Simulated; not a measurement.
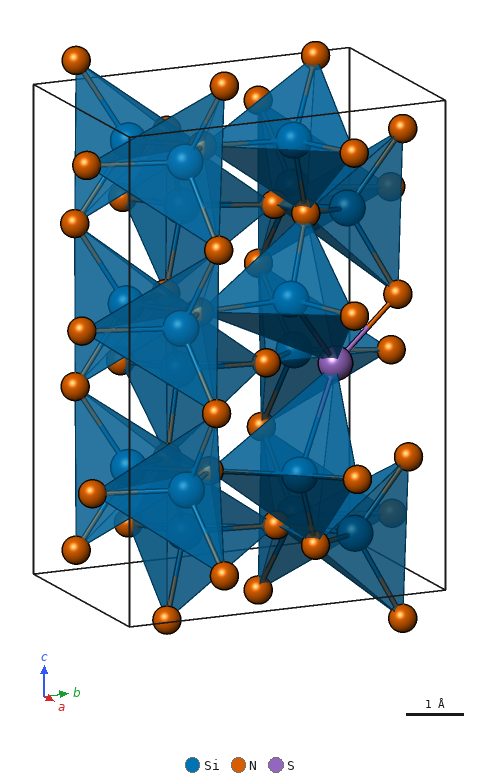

Fig. 1: The structure (polyhedral view of the cell of the calculation, seen slightly off an axis; polyhedra are completed across the faces of the cell).

**Run report: Si17N23S (charge +1), single-point calculation (part 1 of 2)**

System: Si17N23S (defect cell, 41 atoms in the cell, total charge +1).
Method: DFT, HSE06, PAW, plane waves (unnamed code).

Input
```yaml
crystal:
  lattice:
    - [7.624715, 0.000000, 0.000000]
    - [-3.812357, 6.603197, 0.000000]
    - [0.000000, 0.000000, 8.731299]
  atoms:
    - { symbol: Si, position: [0.178488, 0.772252, 0.083590] }
    - { symbol: Si, position: [0.173687, 0.771906, 0.418557] }
    - { symbol: Si, position: [0.174665, 0.767585, 0.751089] }
    - { symbol: Si, position: [0.234457, 0.406025, 0.081309] }
    - { symbol: Si, position: [0.225515, 0.389026, 0.413142] }
    - { symbol: Si, position: [0.229535, 0.399239, 0.746486] }
    - { symbol: Si, position: [0.594588, 0.836559, 0.084655] }
    - { symbol: Si, position: [0.594908, 0.812225, 0.750957] }
    - { symbol: Si, position: [0.825676, 0.233358, 0.243579] }
    - { symbol: Si, position: [0.827484, 0.215195, 0.575073] }
    - { symbol: Si, position: [0.827673, 0.228186, 0.913929] }
    - { symbol: Si, position: [0.777344, 0.606115, 0.240767], spin: 0.333 }
    - { symbol: Si, position: [0.765696, 0.581715, 0.600300], spin: 0.333 }
    - { symbol: Si, position: [0.770568, 0.589711, 0.924895] }
    - { symbol: Si, position: [0.415069, 0.174605, 0.249763] }
    - { symbol: Si, position: [0.406884, 0.169671, 0.583264] }
    - { symbol: Si, position: [0.410157, 0.175434, 0.915982] }
    - { symbol: N, position: [0.333532, 0.666762, 0.086200] }
    - { symbol: N, position: [0.306549, 0.643699, 0.416230], spin: 0.333 }
    - { symbol: N, position: [0.331660, 0.661948, 0.740988] }
    - { symbol: N, position: [0.674523, 0.351405, 0.257335] }
    - { symbol: N, position: [0.669020, 0.322403, 0.583044] }
    - { symbol: N, position: [0.670446, 0.331294, 0.922102] }
    - { symbol: N, position: [0.333897, 0.033521, 0.082445] }
    - { symbol: N, position: [0.333273, 0.030497, 0.416634] }
    - { symbol: N, position: [0.335922, 0.028502, 0.749924] }
    - { symbol: N, position: [0.975922, 0.307654, 0.078687] }
    - { symbol: N, position: [0.967381, 0.285300, 0.410813] }
    - { symbol: N, position: [0.968292, 0.291871, 0.743963] }
    - { symbol: N, position: [0.701865, 0.679302, 0.083627] }
    - { symbol: N, position: [0.691415, 0.651551, 0.762652] }
    - { symbol: N, position: [0.654574, 0.987971, 0.235677], spin: 0.333 }
    - { symbol: N, position: [0.696998, 0.941378, 0.575986], spin: 0.333 }
    - { symbol: N, position: [0.666491, 0.966150, 0.909003] }
    - { symbol: N, position: [0.033120, 0.711282, 0.251345] }
    - { symbol: N, position: [0.026856, 0.703900, 0.584765] }
    - { symbol: N, position: [0.032682, 0.701204, 0.918381] }
    - { symbol: N, position: [0.306945, 0.330237, 0.247167] }
    - { symbol: N, position: [0.303284, 0.326250, 0.581028] }
    - { symbol: N, position: [0.302581, 0.330312, 0.914052] }
    - { symbol: S, position: [0.663507, 0.753965, 0.445529], spin: 0.333 }
  symmetry: { detect: false }
kpoints:
  mp_grid: { grid: [1, 1, 1], shift: [0.25, 0.25, 0.25] }
hamiltonian:
  xc: hse06
total_charge: 1
magnetization:
  spin_polarized: true
  initial_magnetization: 2
  spin_locking: { lock_magnetization: hard }
scf:
  occupations: { method: fermi_dirac, width: 0.01 }
output:
  forces: true
  eigenvalues: true
  populations: true
  charged_corrections: { epsilon: 8 }
  eigenstates: { kpoints: [[0.25, 0.25, 0.25]], e_range: [-6.0, 6.0], localisation: true }
```

Launched with:
```bash
dft run in.yaml --threads 12 --pin off --max-ram 22800MiB --runs-dir r --events-out ev --progress --plain
```

Output
```
Pseudopotentials: kind: paw
Functional definition: HSE06
  parameter a = 0.25
  parameter omega = 0.11/bohr
  exchange = pbe_x - a*pbe_x_sr(omega) + a*exact_x_sr(omega)
  correlation = pbe_c
Crystal: 41 atoms, lattice volume = 439.599 Å³
Basis set: ecut = 420 eV, 8663 PW (Γ), exchange–correlation on 108×108×120 points (8 copies of the dense FFT grid, shifted against one another)
Bands: 136, of which v1, the nominal top of the filled ones, is band 94 counted from 1 (93 counted from 0)
Symmetry: 1 space group operations
k-points: 1
Non-local potential: Si, projectors of the file, l = 0: 2, l = 1: 2, l = 2: 2
Non-local potential: N, projectors of the file, l = 0: 2, l = 1: 2, l = 2: 1
Non-local potential: S, projectors of the file, l = 0: 2, l = 1: 2, l = 2: 2
PAW form: soft (Blöchl's): semilocal exchange-correlation on the pseudo side does not see the compensation charge
PAW frozen core: Si, regenerated for the run's functional, and the local potential with it (the file was generated under x = pbe(κ = 0.804, μ = 0.2195149727645171), c = pbe(β = 0.06672455060314922))
PAW frozen core: N, regenerated for the run's functional, and the local potential with it (the file was generated under x = pbe(κ = 0.804, μ = 0.2195149727645171), c = pbe(β = 0.06672455060314922))
PAW frozen core: S, regenerated for the run's functional, and the local potential with it (the file was generated under x = pbe(κ = 0.804, μ = 0.2195149727645171), c = pbe(β = 0.06672455060314922))
PAW one-centre angular grid: Si, 110 points (default); XC on 64 Gauss nodes
PAW one-centre angular grid: N, 110 points (default); XC on 64 Gauss nodes
PAW one-centre angular grid: S, 110 points (default); XC on 64 Gauss nodes
Initial density: superposition of atomic densities (chi_scale 0.1, normalization cell, long waves kept (reshape's long-wave potential 0.10 eV rms))
Starting moments: Σ|m| = 2 μB on 41 of 41 sites
Initial wavefunctions: pseudopotential atomic-orbital guess
Functional: x = pbe(κ = 0.804, μ = 0.2195149727645171), c = pbe(β = 0.06672455060314922), warm-up for x = pbe(κ = 0.804, μ = 0.2195149727645171) + 0.25 (exact − pbe) at short range (hse, ω = 0.20786987370883472 Å⁻¹), c = pbe(β = 0.06672455060314922); HSE06 as pw.x's `hse` composes it (authors' and Libxc's form: `xc: wpbeh`)
iter 1 solved again at ethr=6.87e-2 eV; its pass at ethr=1.00e-1 eV (dr2=1.29e2 eV) is discarded
SCF iter   1: F=—  HF=-20621.523124 eV  |F-HF|=—  |Δ(HF+E_count)|=         —  Δρ=8.09e-2 (↑7.95e-2 ↓8.09e-2)  dr2=1.29e2  dr2_m=2.12e-1  M=2.000 μB ∫|m|=2.047 μB  β_m=0.30  ethr=6.87e-2  ⟨swp⟩=2.0  Hψ=1513  notcnv=0
preconditioner: auto → none  [insulator: Δε(μ)=0.586 eV  Ē_g=15.029 eV  σ=0.010 eV  W_gap=1.00  n_scr=96 (ndim 8)  ℏωp=24.3 eV  f_vac=0.007  D(μ)=0.00/eV (n_scr^D=0)]
SCF iter   2: F=—  HF=-20588.846465 eV  |F-HF|=—  |Δ(HF+E_count)|=    3.27e1  Δρ=3.91e-2 (↑3.50e-2 ↓3.91e-2)  dr2=3.44e1  dr2_m=2.77e-1  M=2.000 μB ∫|m|=2.078 μB  β_m=0.32  ethr=6.85e-2  ⟨swp⟩=5.0  Hψ=634  notcnv=0
SCF iter   3: F=—  HF=-20591.427904 eV  |F-HF|=—  |Δ(HF+E_count)|=    2.58e0  Δρ=3.71e-2 (↑2.93e-2 ↓3.71e-2)  dr2=2.90e1  dr2_m=2.47e-1  M=2.000 μB ∫|m|=2.047 μB  β_m=0.26  ethr=1.83e-2  ⟨swp⟩=6.5  Hψ=786  notcnv=0
SCF iter   4: F=—  HF=-20585.999805 eV  |F-HF|=—  |Δ(HF+E_count)|=    5.43e0  Δρ=1.90e-2 (↑1.78e-2 ↓1.90e-2)  dr2=5.60e0  dr2_m=9.06e-2  M=2.000 μB ∫|m|=2.040 μB  β_m=0.44  ethr=1.54e-2  ⟨swp⟩=5.0  Hψ=597  notcnv=0  defer=2
SCF iter   5: F=—  HF=-20586.631799 eV  |F-HF|=—  |Δ(HF+E_count)|=   6.32e-1  Δρ=2.41e-2 (↑8.58e-3 ↓2.41e-2)  dr2=6.58e0  dr2_m=5.11e-1  M=2.000 μB ∫|m|=2.099 μB  β_m=0.42  ethr=2.98e-3  ⟨swp⟩=8.0  Hψ=780  notcnv=0  defer=2
SCF iter   6: F=—  HF=-20586.081713 eV  |F-HF|=—  |Δ(HF+E_count)|=   5.50e-1  Δρ=1.56e-2 (↑5.62e-3 ↓1.56e-2)  dr2=2.75e0  dr2_m=2.57e-1  M=2.000 μB ∫|m|=2.109 μB  β_m=0.41  ethr=2.98e-3  ⟨swp⟩=6.5  Hψ=667  notcnv=0  defer=2
SCF iter   7: F=—  HF=-20585.876797 eV  |F-HF|=—  |Δ(HF+E_count)|=   2.05e-1  Δρ=1.08e-2 (↑2.00e-3 ↓1.08e-2)  dr2=1.18e0  dr2_m=1.08e-1  M=2.000 μB ∫|m|=2.104 μB  β_m=0.45  ethr=1.46e-3  ⟨swp⟩=5.0  Hψ=631  notcnv=0
SCF iter   8: F=—  HF=-20585.762800 eV  |F-HF|=—  |Δ(HF+E_count)|=   1.14e-1  Δρ=5.51e-3 (↑2.09e-3 ↓5.51e-3)  dr2=4.55e-1  dr2_m=2.14e-2  M=2.000 μB ∫|m|=2.077 μB  β_m=0.35  ethr=6.28e-4  ⟨swp⟩=6.0  Hψ=676  notcnv=0
SCF iter   9: F=—  HF=-20585.738862 eV  |F-HF|=—  |Δ(HF+E_count)|=   2.39e-2  Δρ=3.82e-3 (↑8.96e-4 ↓3.82e-3)  dr2=1.05e-1  dr2_m=1.56e-2  M=2.000 μB ∫|m|=2.091 μB  β_m=0.33  ethr=2.42e-4  ⟨swp⟩=4.0  Hψ=583  notcnv=0
SCF iter  10: F=—  HF=-20585.733337 eV  |F-HF|=—  |Δ(HF+E_count)|=   5.53e-3  Δρ=2.50e-3 (↑7.58e-4 ↓2.50e-3)  dr2=4.05e-2  dr2_m=7.43e-3  M=2.000 μB ∫|m|=2.089 μB  β_m=0.35  ethr=5.56e-5  ⟨swp⟩=6.5  Hψ=659  notcnv=0
SCF iter  11: F=—  HF=-20585.732170 eV  |F-HF|=—  |Δ(HF+E_count)|=   1.17e-3  Δρ=1.32e-3 (↑3.96e-4 ↓1.32e-3)  dr2=1.06e-2  dr2_m=2.29e-3  M=2.000 μB ∫|m|=2.090 μB  β_m=0.37  ethr=2.15e-5  ⟨swp⟩=3.0  Hψ=550  notcnv=0
SCF iter  12: F=—  HF=-20585.732487 eV  |F-HF|=—  |Δ(HF+E_count)|=   3.17e-4  Δρ=3.18e-4 (↑2.39e-4 ↓3.18e-4)  dr2=1.65e-3  dr2_m=1.29e-4  M=2.000 μB ∫|m|=2.091 μB  β_m=0.39  ethr=5.61e-6  ⟨swp⟩=7.0  Hψ=698  notcnv=0
iter 13 solved again at ethr=4.33e-8 eV; its pass at ethr=8.80e-7 eV (dr2=8.14e-5 eV) is discarded
SCF iter  13: F=—  HF=-20585.732475 eV  |F-HF|=—  |Δ(HF+E_count)|=   1.23e-5  Δρ=1.89e-4 (↑1.52e-4 ↓1.89e-4)  dr2=8.80e-5  dr2_m=1.08e-4  M=2.000 μB ∫|m|=2.092 μB  β_m=0.41  ethr=4.33e-8  ⟨swp⟩=3.0  Hψ=944  notcnv=0
SCF iter  14: F=—  HF=-20585.732596 eV  |F-HF|=—  |Δ(HF+E_count)|=   1.22e-4  Δρ=3.57e-4 (↑7.44e-5 ↓3.57e-4)  dr2=8.16e-4  dr2_m=1.69e-4  M=2.000 μB ∫|m|=2.093 μB  β_m=0.38  ethr=4.33e-8  ⟨swp⟩=3.5  Hψ=568  notcnv=0  recentre
SCF iter  15: F=—  HF=-20585.732594 eV  |F-HF|=—  |Δ(HF+E_count)|=   1.97e-6  Δρ=1.01e-4 (↑4.64e-5 ↓1.01e-4)  dr2=4.52e-5  dr2_m=1.97e-5  M=2.000 μB ∫|m|=2.093 μB  β_m=0.43  ethr=4.33e-8  ⟨swp⟩=3.5  Hψ=567  notcnv=0
SCF iter  16: F=—  HF=-20585.732604 eV  |F-HF|=—  |Δ(HF+E_count)|=   9.75e-6  Δρ=6.38e-5 (↑2.57e-5 ↓6.38e-5)  dr2=2.49e-5  dr2_m=6.59e-6  M=2.000 μB ∫|m|=2.093 μB  β_m=0.44  ethr=2.40e-8  ⟨swp⟩=3.5  Hψ=490  notcnv=0
SCF iter  17: F=—  HF=-20585.732606 eV  |F-HF|=—  |Δ(HF+E_count)|=   1.39e-6  Δρ=3.04e-5 (↑1.12e-5 ↓3.04e-5)  dr2=4.81e-6  dr2_m=1.44e-6  M=2.000 μB ∫|m|=2.093 μB  β_m=0.45  ethr=1.32e-8  ⟨swp⟩=3.0  Hψ=464  notcnv=0
SCF iter  18: F=-20585.732605 eV  HF=-20585.732607 eV  |F-HF|=1.72e-6  |Δ(HF+E_count)|=   9.12e-7  Δρ=1.83e-5 (↑6.56e-6 ↓1.83e-5)  dr2=2.42e-6  dr2_m=4.31e-7  M=2.000 μB ∫|m|=2.092 μB  ethr=2.56e-9  ⟨swp⟩=3.5  Hψ=483  notcnv=0
Initial density: handed on by an earlier stage of this run
Starting moments: Σ|m| = 2 μB on 41 of 41 sites; this step starts from the density that it was given
Initial wavefunctions: those handed on with the density
Functional: x = pbe(κ = 0.804, μ = 0.2195149727645171) + 0.25 (exact − pbe) at short range (hse, ω = 0.20786987370883472 Å⁻¹), c = pbe(β = 0.06672455060314922); HSE06 as pw.x's `hse` composes it (authors' and Libxc's form: `xc: wpbeh`)
Exchange kernel: α = 0.2500, screened, ω = 0.2079 Å⁻¹, Wigner–Seitz truncation, v(0) = 745.9571 eV·Å³, q-mesh 1×1×1, nearest image of the exchange supercell L = 7.62 Å, pair-density grid 36×36×45, without the augmentation charges, whose exchange is taken in its separable form (sized by the pseudopotential files, 45×45×60 at the most)
Frozen-core exchange: fock
preconditioner: auto → none  [insulator: Δε(μ)=1.016 eV  Ē_g=15.896 eV  σ=0.010 eV  W_gap=1.00  n_scr=96 (ndim 8)  ℏωp=24.3 eV  f_vac=0.033  D(μ)=0.00/eV (n_scr^D=0)]
SCF iter   6: F=—  HF=-20594.657336 eV  |F-HF|=—  |Δ(HF+E_count)|=   6.38e-3  Δρ=4.97e-4 (↑1.64e-4 ↓4.97e-4)  dr2=1.82e-3  dr2_m=3.30e-4  M=2.000 μB ∫|m|=2.184 μB  β_m=0.59  ethr=1.29e-8  ⟨swp⟩=5.5  Hψ=1165  notcnv=0
SCF iter   7: F=—  HF=-20594.657233 eV  |F-HF|=—  |Δ(HF+E_count)|=   1.03e-4  Δρ=1.62e-4 (↑1.02e-4 ↓1.62e-4)  dr2=1.32e-4  dr2_m=5.75e-5  M=2.000 μB ∫|m|=2.183 μB  β_m=0.57  ethr=1.29e-8  ⟨swp⟩=4.5  Hψ=867  notcnv=0
SCF iter   8: F=-20594.657270 eV  HF=-20594.657278 eV  |F-HF|=7.62e-6  |Δ(HF+E_count)|=   4.50e-5  Δρ=6.99e-5 (↑6.94e-5 ↓6.99e-5)  dr2=2.45e-5  dr2_m=1.61e-5  M=2.000 μB ∫|m|=2.182 μB  ethr=1.29e-8  ⟨swp⟩=5.0  Hψ=728  notcnv=0
SCF 2 stopped early in 8 iterations: F = -20594.657270 eV  dr2 = 2.45e-5
  Residual-converged pass: ⟨swp⟩=3.0  Hψ=648  notcnv=0  max |occ|·‖R‖ = 5.6e-6 eV (tolerance 6.7e-6 eV)  dr2=2.45e-5  dr2_m=1.61e-5  dr2_onsite=2.07e-6  max |Δocc| = 0.0e0
  greatest PAW one-centre occupation: 0.863 electrons in one spin orbital (limit 2), on the S atom at site 40 (counted from 0), in its partial waves of l = 0
hybrid outer 1: dexx = +2.160e-1 eV, tail = 1.49e-4 eV
```
